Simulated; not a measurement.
Na2LiSCl: several calculations on one system

## 1. Relaxation

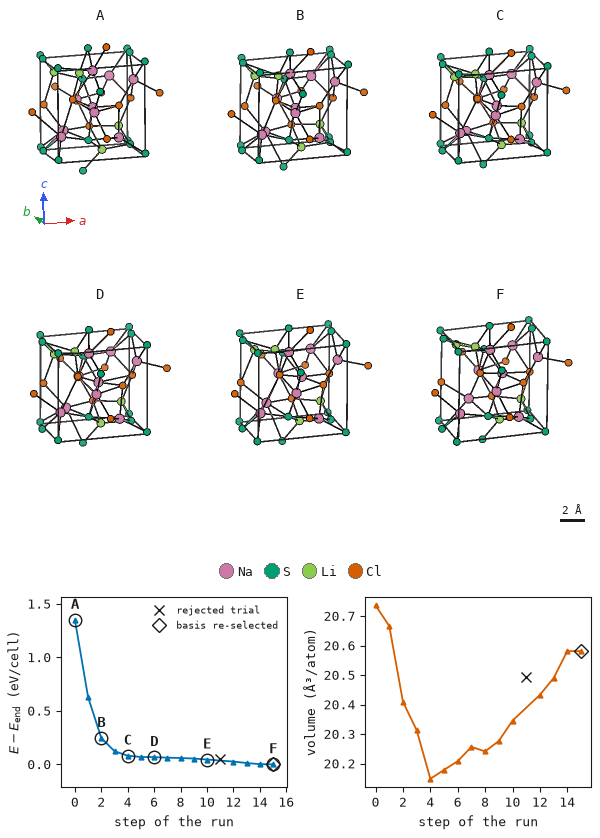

Frames of a relaxation of an amorphous cell of composition Na₂LiSCl (coarse preliminary run), marked on the history of the run. Style: ball-and-stick. Shown: the cell of the calculation (origin shifted), slightly off an axis.

Case: the quenched liquid.

These are results of DFT PBE+D3(BJ), scalar-relativistic, plane waves, PAW, not measurements.

Input
```yaml
crystal:
  lattice:
    - [7.408549, 0.013737, 0.166693]
    - [0.013737, 7.254061, 0.109466]
    - [0.166693, 0.109466, 7.72228]
  atoms:
    - { symbol: Na, position: [0.0246199126, 0.997652783, 0.6567218229] }
    - { symbol: Na, position: [0.0601982805, 0.6958778, 0.2294485735] }
    - { symbol: Na, position: [0.7008335281, 0.7808069087, 0.9839281704] }
    - { symbol: Na, position: [0.2226027967, 0.1222628743, 0.2582438064] }
    - { symbol: Na, position: [0.7834449572, 0.2813044709, 0.9620993685] }
    - { symbol: Na, position: [0.4836916936, 0.4637333857, 0.707455028] }
    - { symbol: Na, position: [0.3678930122, 0.0294070157, 0.7070233375] }
    - { symbol: Na, position: [0.691249867, 0.8150523728, 0.4322996097] }
    - { symbol: S, position: [0.2141891849, 0.2929705652, 0.5297382699] }
    - { symbol: S, position: [0.7169491931, 0.5242078482, 0.2434421994] }
    - { symbol: S, position: [0.2841441469, 0.7737077238, 0.496513821] }
    - { symbol: S, position: [0.7070269731, 0.1537895725, 0.6295550535] }
    - { symbol: Li, position: [0.6166097054, 0.1990339836, 0.3602182616] }
    - { symbol: Li, position: [0.1326266066, 0.5366179405, 0.7007473859] }
    - { symbol: Li, position: [0.9042984039, 0.3606298458, 0.4840837245] }
    - { symbol: Li, position: [0.3895593889, 0.5201304433, 0.341427669] }
    - { symbol: Cl, position: [0.5110532217, 0.0665446961, 0.0975681443] }
    - { symbol: Cl, position: [0.8147861508, 0.6356140798, 0.7059477844] }
    - { symbol: Cl, position: [0.0272830562, 0.9888735808, 0.0057930677] }
    - { symbol: Cl, position: [0.2697148298, 0.5178538486, 0.9966046739] }
  symmetry: { detect: false }
basis:
  ecutwfc: 420
kpoints:
  mp_grid: { grid: [2, 2, 2], shift: [0.5, 0.5, 0.5] }
hamiltonian:
  xc: pbe
  dispersion: d3bj
scf:
  occupations: { method: gaussian, width: 0.1 }
  lower_state_search: "off"
output:
  forces: true
  stress: true
  eigenvalues: true
relax:
  adjacent_minimum: "off"
  f_tol: 0.04
  max_steps: 70
  cell: { stress_tol: 0.3 }
```

Run as
```bash
dft run input.yaml --threads 2 --pin off --max-ram 5120MiB --backend cpu --events-out ev --progress --plain --runs-dir out
```

### Describe the path.

The atom that moves furthest relative to the cell is Na5 (1.06 Å along [2 1 1]). Largest moves by element: Na 1.06 Å, Cl 0.74 Å, Li 0.63 Å, S 0.50 Å. The drawn cell changes as follows: a 7.410 → 7.572 Å (+2.2 %), b 7.255 → 7.464 Å (+2.9 %), c 7.725 → 7.520 Å (−2.7 %), α 88.3° → 77.5°, β 87.5° → 82.8°, γ 89.8° → 88.8°; the volume changes by −0.7 %. Some distances before and after: Na5–S12 2.837 → 4.234 Å, Na6–Cl17 4.119 → 2.886 Å, Na5–Cl20 4.020 → 2.819 Å, Na6–S11 3.142 → 4.143 Å. New near contacts form: Na2–S9 (3.88 → 3.14 Å), Na3–S12 (3.79 → 2.85 Å), Na5–Cl20 (4.02 → 2.82 Å), Na6–Cl17 (4.12 → 2.89 Å). Near contacts open: Na5–S12 (2.84 → 4.23 Å), Na6–S11 (3.14 → 4.14 Å). Among the angles between lasting bonds that change: Na3–Cl17–Li13 115.0° → 147.0°, S12–Li13–Cl17 148.1° → 116.3°, Cl17–Na5–Cl18 135.7° → 104.2°. After 13 accepted moves (15 points after the start) the energy has fallen by 1.351 eV per cell of the calculation. Largest force component left free by the constraints: 0.75 eV/Å at the start, 0.025 eV/Å at the end. The pressure goes from 0.54 to 0.07 GPa. The line search rejected the trial step at point 11 of the run, counted from 0. At 1 point the geometry stayed and the basis and grid were re-selected for the new cell (energy shift of 1.9 meV per cell of the calculation at most each time). Energy changes below include the shifts from bases selected anew. From step 0 to 2: Na8 moves most (0.36 Å), volume −1.6 %, energy −1.105 eV per cell of the calculation. From step 2 to 4: Li13 moves most (0.29 Å), volume −1.3 %, energy −0.165 eV per cell of the calculation. From step 4 to 6: Cl20 moves most (0.25 Å), volume +0.3 %, energy −13.1 meV per cell of the calculation. From step 6 to 10: Na5 moves most (0.47 Å), volume +0.7 %, energy −22.5 meV per cell of the calculation. From step 10 to 15: Na6 moves most (0.32 Å), volume +1.2 %, energy −45.0 meV per cell of the calculation.

```
step  E − E(0), meV/atom  largest force component, eV/Å  pressure, GPa  volume, Å³/atom                      note
   0                0.00                         0.7483           0.54           20.736                          
   1              -36.20                         0.3685           0.25           20.666                          
   2              -55.24                         0.2593           0.24           20.409                          
   3              -61.38                         0.0924           0.08           20.313                          
   4              -63.50                         0.0751           0.12           20.149                          
   5              -64.09                         0.0431           0.01           20.179                          
   6              -64.15                         0.0452           0.00           20.208                          
   7              -64.41                         0.0329          -0.01           20.257                          
   8              -64.56                         0.0336           0.02           20.241                          
   9              -64.81                         0.0338           0.03           20.277                          
  10              -65.28                         0.1076           0.09           20.346                          
  11              -65.16                         0.2153           0.12           20.493                  rejected
  12              -66.23                         0.0660           0.06           20.433                          
  13              -66.92                         0.0415           0.05           20.490                          
  14              -67.43                         0.0251           0.05           20.581                          
  15              -67.53                         0.0251           0.07           20.581  same geometry, new basis
```

Limits of the set-up: the periodic images lie only 7.3 Å apart, so the values are limited by the cell's size.

## 2. Dynamics

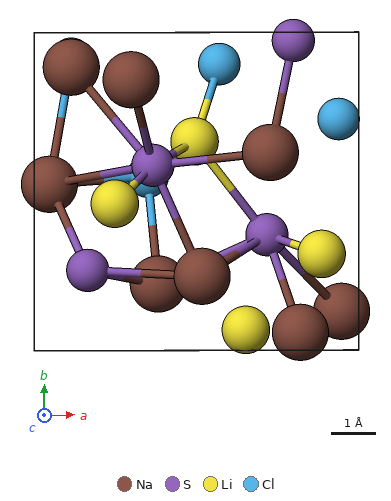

Starting frame of a dynamics run of an amorphous cell of composition Na2LiSCl (20 atoms in the cell). A ball-and-stick model of the simulation cell, seen along the c axis. Bonds to atoms that aren't drawn are left out.

These are results of DFT PBE+D3(BJ), scalar-relativistic, plane waves, PAW, not measurements.

Input file:
```yaml
crystal:
  lattice:
    - [7.408549, 0.013737, 0.166693]
    - [0.013737, 7.254061, 0.109466]
    - [0.166693, 0.109466, 7.72228]
  atoms:
    - { symbol: Na, position: [0.1104998396, 0.8878864877, 0.5923184325] }
    - { symbol: Na, position: [0.043098804, 0.5199233509, 0.3459350489] }
    - { symbol: Na, position: [0.7237722532, 0.6180639015, 0.7543447814] }
    - { symbol: Na, position: [0.3783872636, 0.2054536973, 0.3222545664] }
    - { symbol: Na, position: [0.9433070364, 0.117918158, 0.9986186944] }
    - { symbol: Na, position: [0.5136793005, 0.2291821782, 0.6338704387] }
    - { symbol: Na, position: [0.2947362813, 0.8479564152, 0.9716633086] }
    - { symbol: Na, position: [0.816383111, 0.0521951121, 0.3739048831] }
    - { symbol: S, position: [0.1612189026, 0.2488520037, 0.5686368465] }
    - { symbol: S, position: [0.7131679737, 0.3593664596, 0.2904772148] }
    - { symbol: S, position: [0.3618489591, 0.5785902516, 0.6774892626] }
    - { symbol: S, position: [0.7945568263, 0.9700897878, 0.7461083463] }
    - { symbol: Li, position: [0.6483087564, 0.0604130325, 0.9585976626] }
    - { symbol: Li, position: [0.2445354142, 0.4582111214, 0.9077588744] }
    - { symbol: Li, position: [0.8818893202, 0.2984861304, 0.5071805614] }
    - { symbol: Li, position: [0.4903295627, 0.6534688347, 0.4015420253] }
    - { symbol: Cl, position: [0.5664477678, 0.8963631368, 0.2155896461] }
    - { symbol: Cl, position: [0.934189917, 0.7226468895, 0.016198296] }
    - { symbol: Cl, position: [0.1108183226, 0.9144789695, 0.2768442553] }
    - { symbol: Cl, position: [0.3458565223, 0.5432942507, 0.1736245589] }
  symmetry: { detect: false }
basis:
  ecutwfc: 420
  xc_grid: 1
kpoints:
  mp_grid: { grid: [1, 1, 1], shift: [0.25, 0.25, 0.25] }
hamiltonian:
  xc: pbe
  dispersion: d3bj
scf:
  occupations: { method: fermi_dirac, width: 0.1551 }
  lower_state_search: "off"
  convergence: { dr2_threshold: 1.0e-05 }
output:
  forces: true
  stress: true
md:
  timestep: 1.5
  n_steps: 250
  ensemble: nvt_langevin
  friction: 0.03
  temperature: 1800.0
  initial_velocities: maxwell_boltzmann
  seed: 52735
```

Run as
```bash
dft run input.yaml --threads 2 --pin off --max-ram 5120MiB --backend cpu --events-out ev --progress --plain --runs-dir out
```

Question: What does the trajectory do?

Answer: Over the second half the temperature averages 1688 K (spread ±195 K). The potential energy still changes at the end, so equilibrium isn't shown. The potential energy in the second half lies on average 155 meV per atom below the first frame. The mean pressure there is 4.7 GPa. Root-mean-square distances from the starting positions over the second half, with the common drift of all atoms taken out: Li 1.50 Å, S 1.07 Å, Cl 1.03 Å, Na 0.95 Å. Against the typical shortest distance between atoms in the first frame, about 2.3 Å these are large excursions, but over 375 fs one can't yet tell strong vibration from the start of diffusion. 2 of the 20 free atoms end more than three quarters of that spacing from the start.

Along the run (each row but the first and the last is the mean over the interval that it begins):

```json
{"time (fs)": "0.0", "potential energy (meV/atom)": "0.0", "T (K)": "1710", "p (GPa)": "5.7"}
{"time (fs)": "61.5", "potential energy (meV/atom)": "-74.2", "T (K)": "1770", "p (GPa)": "3.9"}
{"time (fs)": "123.0", "potential energy (meV/atom)": "-116.9", "T (K)": "1936", "p (GPa)": "4.8"}
{"time (fs)": "184.5", "potential energy (meV/atom)": "-142.1", "T (K)": "1603", "p (GPa)": "4.5"}
{"time (fs)": "246.0", "potential energy (meV/atom)": "-140.0", "T (K)": "1690", "p (GPa)": "5.0"}
{"time (fs)": "307.5", "potential energy (meV/atom)": "-181.9", "T (K)": "1770", "p (GPa)": "4.8"}
{"time (fs)": "369.0", "potential energy (meV/atom)": "-179.6", "T (K)": "1758", "p (GPa)": "4.5"}
```

The paths of the atoms:

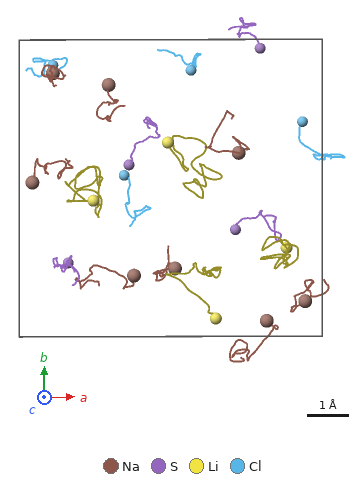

Limits of the set-up: the periodic images lie only 7.3 Å apart, so the values are limited by the cell's size.

## 3. Dynamics

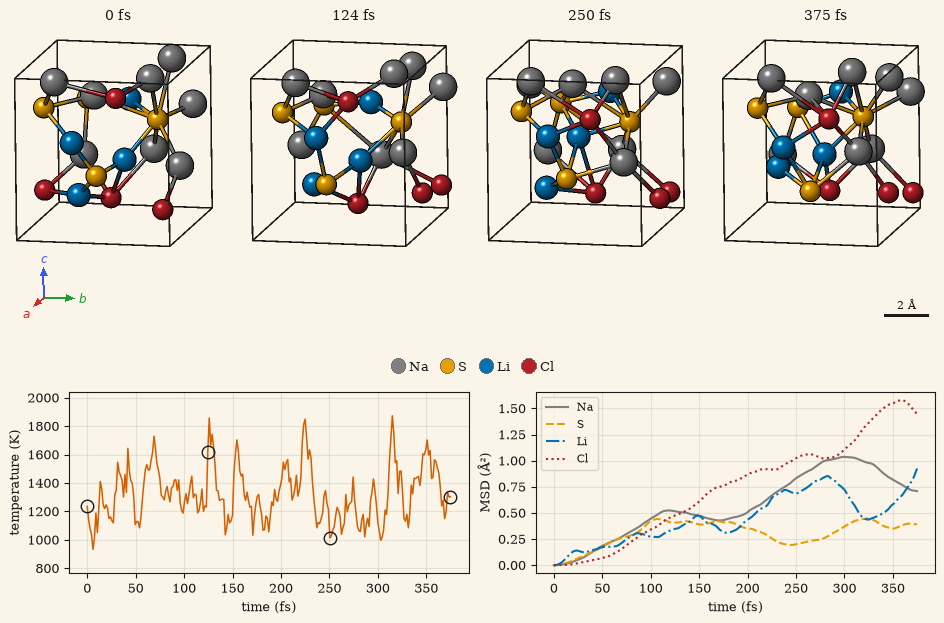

First-principles dynamics of an amorphous cell of composition Na$_{2}$LiSCl (20 atoms in the cell), 375 fs long. It starts from the last geometry of an earlier run, with fresh velocities. Frames and the history of the run. The picture is a ball-and-stick view of the simulation cell, seen slightly off an axis. Atoms that leave the cell re-enter on the other side. Bonds to atoms that aren't drawn are left out.

All numbers below come from DFT PBE+D3(BJ), scalar-relativistic, plane waves, PAW. Settings: plane-wave cutoff 420 eV; k-point mesh 1 × 1 × 1; Fermi-Dirac smearing 0.112 eV; volume 0.96 times that of the reference cell; set temperature 1300 K; time step 1.5 fs.

The input:
```yaml
crystal:
  lattice:
    - [7.408549, 0.013737, 0.166693]
    - [0.013737, 7.254061, 0.109466]
    - [0.166693, 0.109466, 7.72228]
  atoms:
    - { symbol: Na, position: [0.0763508454, 0.9009780326, 0.654810668] }
    - { symbol: Na, position: [0.1081173361, 0.6522802884, 0.3762574829] }
    - { symbol: Na, position: [0.6562247322, 0.7868684515, 0.9447820797] }
    - { symbol: Na, position: [0.2187513447, 0.2250529839, 0.352039327] }
    - { symbol: Na, position: [0.960290059, 0.2437719252, 0.9738701912] }
    - { symbol: Na, position: [0.4464946531, 0.3594801943, 0.7746369579] }
    - { symbol: Na, position: [0.3039505255, 0.8311897363, 0.9871126365] }
    - { symbol: Na, position: [0.6855771228, 0.9820795634, 0.4208371432] }
    - { symbol: S, position: [0.1290562639, 0.2269480228, 0.6780857322] }
    - { symbol: S, position: [0.7613703706, 0.4556669019, 0.3548172274] }
    - { symbol: S, position: [0.382127165, 0.7544667285, 0.6253271647] }
    - { symbol: S, position: [0.646082083, 0.0859666082, 0.7359798709] }
    - { symbol: Li, position: [0.5699022327, 0.2856772509, 0.1859817471] }
    - { symbol: Li, position: [0.1712951546, 0.5132913216, 0.6942418486] }
    - { symbol: Li, position: [0.8399547092, 0.320273715, 0.5725634877] }
    - { symbol: Li, position: [0.5335837647, 0.5783369394, 0.4064912257] }
    - { symbol: Cl, position: [0.411062222, 0.0199530507, 0.169623348] }
    - { symbol: Cl, position: [0.9820071232, 0.6502446471, 0.8935660677] }
    - { symbol: Cl, position: [0.9769774127, 0.9482210763, 0.2166265489] }
    - { symbol: Cl, position: [0.3203075653, 0.4263364312, 0.1161376541] }
  symmetry: { detect: false }
basis:
  ecutwfc: 420
  xc_grid: 1
kpoints:
  mp_grid: { grid: [1, 1, 1], shift: [0.25, 0.25, 0.25] }
hamiltonian:
  xc: pbe
  dispersion: d3bj
scf:
  occupations: { method: fermi_dirac, width: 0.112 }
  lower_state_search: "off"
  convergence: { dr2_threshold: 1.0e-05 }
output:
  forces: true
  stress: true
md:
  timestep: 1.5
  n_steps: 250
  ensemble: nvt_langevin
  friction: 0.03
  temperature: 1300.0
  initial_velocities: maxwell_boltzmann
  seed: 52736
```

Run as
```bash
dft run input.yaml --threads 2 --pin off --max-ram 5120MiB --backend cpu --events-out ev --progress --plain --runs-dir out
```

Question: What do the frames and curves show?

Answer: In the second half of the run the atoms are, in the root-mean-square, this far from where they began (common drift taken out): Cl 1.07 Å, Na 0.90 Å, Li 0.79 Å, S 0.57 Å. Against the typical shortest distance between atoms in the first frame, about 2.3 Å these are large excursions, but over 375 fs one can't yet tell strong vibration from the start of diffusion. The mean temperature in the second half is 1328 K (standard deviation 200 K). The potential energy in the second half lies on average 65.4 meV per atom below the first frame. The mean pressure there is 2.8 GPa.

Limits of the set-up: the periodic images lie only 7.3 Å apart, so the values are limited by the cell's size.

Wall time of the runs with 20 atoms in the input: PBE+D3(BJ) cell relaxation, 51 s; PBE+D3(BJ) dynamics run (2 runs), 2.2 to 2.3 min each. They ran on 2 threads of AMD EPYC 9R45 (Zen 5). The times give a sense of scale, and aren't a controlled comparison. The hosts were shared, and the program was a development build.
